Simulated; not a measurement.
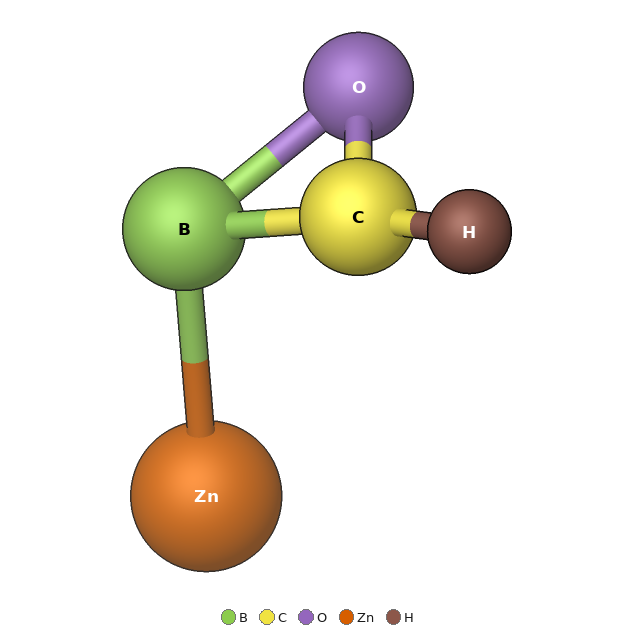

The computed structure is the end point of a PBE0-D4/def2-TZVP optimisation. No frequency run is at hand to confirm it as a minimum. Method: RKS PBE0-D4/def2-TZVPP.

Computed properties:

The species is CHBOZn.
- HOMO energy (Kohn–Sham orbital): −5.12 eV
- LUMO energy (Kohn–Sham orbital): −2.98 eV
- HOMO–LUMO gap: 2.14 eV

Time and hardware: the PBE0-D4/def2-TZVPP run behind this (5 atoms in its input) took 3.3 s on 2 threads of Arm Neoverse V1. The host was shared with other jobs. The program was a development build.
